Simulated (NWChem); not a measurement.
## Energy and gradient calculation, with input and output: ZnBH₂O₃F (part 1 of 2)

System: ZnBH₂O₃F.
Method: HF/3-21G, RHF (NWChem 7.3.0).

The geometry comes from this level: PBE0-D4/def2-TZVP.

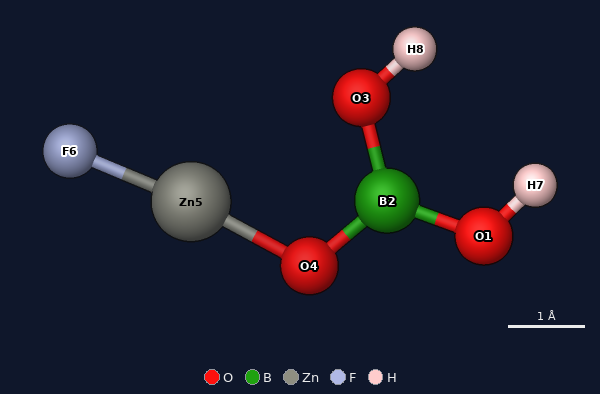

Figure 1. The structure as given in the input (ball-and-stick view, seen on its broad side; atoms are numbered from 1 in the order of the input). Sticks mark near contacts. Bond lengths as drawn: B–O 1.35 to 1.40 Å, F–Zn 1.74 Å, H–O 0.96 Å and O–Zn 1.78 Å.

The input
```
start bfh2o3zn
memory total 2200 mb

geometry noautosym nocenter noautoz
   O       -0.253600      -2.013700       0.067800
   B       -0.175800      -0.649000       0.044000
   O        0.997800       0.059900      -0.228600
   O       -1.266600       0.099100       0.291500
   Zn      -0.916000       1.845600       0.201300
   F       -0.742700       3.576200       0.151300
   H        0.561800      -2.478800      -0.118500
   H        1.795100      -0.439300      -0.408700
end

basis spherical bse
   * library 3-21G
end

scf
   thresh 1e-08
   maxiter 80
   print medium
end

task scf gradient
```

Command:
```bash
nwchem bfh2o3zn.nw > bfh2o3zn.out
```

Output
```
Northwest Computational Chemistry Package (NWChem) 7.3.0
             --------------------------------------------------------

           Job information
           ---------------

    nwchem branch   = 7.3.0
    use scalapack   = T
    input           = bfh2o3zn.nw
    prefix          = bfh2o3zn.
    data base       = ./bfh2o3zn.db
    status          = startup
    nproc           =        1

           Memory information
           ------------------

    heap     =     72089598 doubles =      550.0 Mbytes
    stack    =     72089595 doubles =      550.0 Mbytes
    global   =    144179200 doubles =     1100.0 Mbytes (distinct from heap & stack)
    total    =    288358393 doubles =     2200.0 Mbytes
    verify   = yes
    hardfail = no

           Directory information
           ---------------------

  0 permanent = .
  0 scratch   = .

                                NWChem Input Module
                                -------------------

 Scaling coordinates for geometry "geometry" by  1.889725989
 (inverse scale =  0.529177249)

                             Geometry "geometry" -> ""
                             -------------------------

 Output coordinates in angstroms (scale by  1.889725989 to convert to a.u.)

  No.       Tag          Charge          X              Y              Z
 ---- ---------------- ---------- -------------- -------------- --------------
    1 O                    8.0000    -0.25360000    -2.01370000     0.06780000
    2 B                    5.0000    -0.17580000    -0.64900000     0.04400000
    3 O                    8.0000     0.99780000     0.05990000    -0.22860000
    4 O                    8.0000    -1.26660000     0.09910000     0.29150000
    5 Zn                  30.0000    -0.91600000     1.84560000     0.20130000
    6 F                    9.0000    -0.74270000     3.57620000     0.15130000
    7 H                    1.0000     0.56180000    -2.47880000    -0.11850000
    8 H                    1.0000     1.79510000    -0.43930000    -0.40870000

      Atomic Mass
      -----------

      O                 15.994910
      B                 11.009310
      Zn                63.929100
      F                 18.998400
      H                  1.007825

 Effective nuclear repulsion energy (a.u.)     413.3812670152

            Nuclear Dipole moment (a.u.)
            ----------------------------
        X                 Y               Z
 ---------------- ---------------- ----------------
   -69.6658824046   125.7671226906    15.3806687937

            XYZ format geometry
            -------------------
     8
 geometry
 O                    -0.25360000    -2.01370000     0.06780000
 B                    -0.17580000    -0.64900000     0.04400000
 O                     0.99780000     0.05990000    -0.22860000
 O                    -1.26660000     0.09910000     0.29150000
 Zn                   -0.91600000     1.84560000     0.20130000
 F                    -0.74270000     3.57620000     0.15130000
 H                     0.56180000    -2.47880000    -0.11850000
 H                     1.79510000    -0.43930000    -0.40870000

 ==============================================================================
                                internuclear distances
 ------------------------------------------------------------------------------
       center one      |      center two      | atomic units |  angstroms
 ------------------------------------------------------------------------------
    2 B                |   1 O                |     2.58349  |     1.36712
    3 O                |   2 B                |     2.64169  |     1.39792
    4 O                |   2 B                |     2.54290  |     1.34564
    5 Zn               |   4 O                |     3.37056  |     1.78363
    6 F                |   5 Zn               |     3.28807  |     1.73997
    7 H                |   1 O                |     1.80852  |     0.95703
    8 H                |   3 O                |     1.80992  |     0.95777
 ------------------------------------------------------------------------------
                         number of included internuclear distances:          7
 ==============================================================================

 ==============================================================================
                                 internuclear angles
 ------------------------------------------------------------------------------
        center 1       |       center 2       |       center 3       |  degrees
 ------------------------------------------------------------------------------
    2 B                |   1 O                |   7 H                |   115.67
    1 O                |   2 B                |   3 O                |   123.87
    1 O                |   2 B                |   4 O                |   120.37
    3 O                |   2 B                |   4 O                |   115.75
    2 B                |   3 O                |   8 H                |   118.11
    2 B                |   4 O                |   5 Zn               |   112.07
    4 O                |   5 Zn               |   6 F                |   174.23
 ------------------------------------------------------------------------------
                            number of included internuclear angles:          7
 ==============================================================================

 Summary of "ao basis" -> "" (spherical)
 ------------------------------------------------------------------------------
       Tag                 Description            Shells   Functions and Types
 ---------------- ------------------------------  ------  ---------------------
 *                           3-21G                    on all atoms

                      Basis "ao basis" -> "ao basis" (spherical)
                      -----
  [basis functions not shown]

 Summary of "ao basis" -> "ao basis" (spherical)
 ------------------------------------------------------------------------------
       Tag                 Description            Shells   Functions and Types
 ---------------- ------------------------------  ------  ---------------------
 O                           3-21G                   5        9   3s2p
 B                           3-21G                   5        9   3s2p
 Zn                          3-21G                  11       27   5s4p2d
 F                           3-21G                   5        9   3s2p
 H                           3-21G                   2        2   2s

                                 NWChem SCF Module
                                 -----------------

  ao basis        = "ao basis"
  functions       =    76
  atoms           =     8
  closed shells   =    35
  open shells     =     0
  charge          =   0.00
  wavefunction    = RHF
  input vectors   = atomic
  output vectors  = ./bfh2o3zn.movecs
  use symmetry    = F
  symmetry adapt  = F

 Summary of "ao basis" -> "ao basis" (spherical)
 ------------------------------------------------------------------------------
       Tag                 Description            Shells   Functions and Types
 ---------------- ------------------------------  ------  ---------------------
 O                           3-21G                   5        9   3s2p
 B                           3-21G                   5        9   3s2p
 Zn                          3-21G                  11       27   5s4p2d
 F                           3-21G                   5        9   3s2p
 H                           3-21G                   2        2   2s

 Forming initial guess at       0.0s

      Superposition of Atomic Density Guess
      -------------------------------------

 Sum of atomic energies:       -2116.30050515

      Non-variational initial energy
      ------------------------------

 Total energy =   -2117.693086
 1-e energy   =   -3781.149852
 2-e energy   =    1250.075500
 HOMO         =      -0.457444
 LUMO         =      -0.082226

 Starting SCF solution at       0.2s

 ----------------------------------------------
         Quadratically convergent ROHF

 Convergence threshold     :          1.000E-08
 Maximum no. of iterations :           80
 Final Fock-matrix accuracy:          1.000E-10
 ----------------------------------------------

              iter       energy          gnorm     gmax       time
             ----- ------------------- --------- --------- --------
                 1    -2117.0584096764  1.71D+00  3.49D-01      0.4
                 2    -2117.1977887035  3.92D-01  8.60D-02      0.8
                 3    -2117.2104943537  3.12D-02  6.53D-03      1.3
                 4    -2117.2106215440  7.69D-04  1.87D-04      1.9
                 5    -2117.2106216117  5.36D-07  9.12D-08      3.0
                 6    -2117.2106216117  5.24D-10  1.52D-10      4.1

       Final RHF  results
       ------------------

         Total SCF energy =  -2117.210621611663
      One-electron energy =  -3782.296316007632
      Two-electron energy =   1251.704427380812
 Nuclear repulsion energy =    413.381267015158

        Time for solution =      3.9s

             Final eigenvalues
             -----------------

              1
    1 -351.0861
    2  -44.1896
    3  -38.6947
    4  -38.6946
    5  -38.6913
    6  -26.0427
    7  -20.4856
    8  -20.4633
    9  -20.4151
   10   -7.6366
   11   -5.6279
   12   -3.8191
   13   -3.8188
   14   -3.8171
   15   -1.4402
   16   -1.4003
   17   -1.3501
   18   -1.2832
   19   -0.7787
   20   -0.7522
   21   -0.7410
   22   -0.7354
   23   -0.7332
   24   -0.7327
   25   -0.7179
   26   -0.6254
   27   -0.5944
   28   -0.5649
   29   -0.5264
   30   -0.5253
   31   -0.5230
   32   -0.5129
   33   -0.5070
   34   -0.4644
   35   -0.4524
   36    0.0744
   37    0.0876
   38    0.1058
   39    0.1645
   40    0.2449
   41    0.2481
   42    0.2749
   43    0.2900
   44    0.2937
   45    0.3120

                       ROHF Final Molecular Orbital Analysis
                       -------------------------------------

 Vector   15  Occ=2.000000D+00  E=-1.440233D+00
              MO Center= -7.5D-01,  3.5D+00,  1.5D-01, r^2= 4.1D-01
   Bfn.  Coefficient  Atom+Function         Bfn.  Coefficient  Atom+Function
  ----- ------------  ---------------      ----- ------------  ---------------
    69      0.797274  6 F  s                 64     -0.250529  6 F  s
    65      0.237445  6 F  s

 Vector   16  Occ=2.000000D+00  E=-1.400315D+00
              MO Center=  5.4D-01, -6.1D-01, -1.2D-01, r^2= 1.6D+00
   Bfn.  Coefficient  Atom+Function         Bfn.  Coefficient  Atom+Function
  ----- ------------  ---------------      ----- ------------  ---------------
    24      0.579629  3 O  s                  6      0.377460  1 O  s
    19     -0.183576  3 O  s                 33      0.170483  4 O  s
    20      0.167701  3 O  s

 Vector   17  Occ=2.000000D+00  E=-1.350066D+00
              MO Center=  2.4D-01, -1.4D+00, -4.9D-02, r^2= 1.6D+00
   Bfn.  Coefficient  Atom+Function         Bfn.  Coefficient  Atom+Function
  ----- ------------  ---------------      ----- ------------  ---------------
     6      0.613331  1 O  s                 24     -0.426684  3 O  s
     1     -0.194726  1 O  s                  2      0.180897  1 O  s

 Vector   18  Occ=2.000000D+00  E=-1.283205D+00
              MO Center= -9.6D-01,  2.8D-02,  2.2D-01, r^2= 9.5D-01
   Bfn.  Coefficient  Atom+Function         Bfn.  Coefficient  Atom+Function
  ----- ------------  ---------------      ----- ------------  ---------------
    33      0.728068  4 O  s                 28     -0.226825  4 O  s
    29      0.203725  4 O  s                 24     -0.155602  3 O  s

 Vector   19  Occ=2.000000D+00  E=-7.787074D-01
              MO Center=  2.7D-01,  1.0D-01, -6.2D-02, r^2= 2.8D+00
   Bfn.  Coefficient  Atom+Function         Bfn.  Coefficient  Atom+Function
  ----- ------------  ---------------      ----- ------------  ---------------
    21      0.299031  3 O  px                25      0.292671  3 O  px
    54      0.230020  5 Zn d -2              59      0.222261  5 Zn d -2
    33      0.182147  4 O  s                 75      0.179415  8 H  s

 Vector   20  Occ=2.000000D+00  E=-7.522331D-01
              MO Center= -2.3D-01, -4.5D-01,  5.5D-02, r^2= 3.8D+00
   Bfn.  Coefficient  Atom+Function         Bfn.  Coefficient  Atom+Function
  ----- ------------  ---------------      ----- ------------  ---------------
     4      0.226975  1 O  py                 8      0.205859  1 O  py
    58      0.204217  5 Zn d  2              63      0.197578  5 Zn d  2
    35     -0.177926  4 O  py                56      0.172046  5 Zn d  0
    61      0.166648  5 Zn d  0              21      0.163688  3 O  px
    73     -0.163746  7 H  s                 25      0.155092  3 O  px

 Vector   21  Occ=2.000000D+00  E=-7.409638D-01
              MO Center= -9.2D-01,  1.8D+00,  2.0D-01, r^2= 3.9D-01
   Bfn.  Coefficient  Atom+Function         Bfn.  Coefficient  Atom+Function
  ----- ------------  ---------------      ----- ------------  ---------------
    55      0.582022  5 Zn d -1              60      0.556904  5 Zn d -1

 Vector   22  Occ=2.000000D+00  E=-7.353894D-01
              MO Center= -6.7D-01,  1.6D+00,  1.5D-01, r^2= 1.3D+00
   Bfn.  Coefficient  Atom+Function         Bfn.  Coefficient  Atom+Function
  ----- ------------  ---------------      ----- ------------  ---------------
    54      0.456270  5 Zn d -2              59      0.435657  5 Zn d -2
    58      0.255180  5 Zn d  2              63      0.244278  5 Zn d  2
```

The NWChem run behind this (8 atoms in its input) needed 6 s (wall time) on one thread of Intel Xeon 6975P-C (Granite Rapids). The host was shared, so the time is rough.
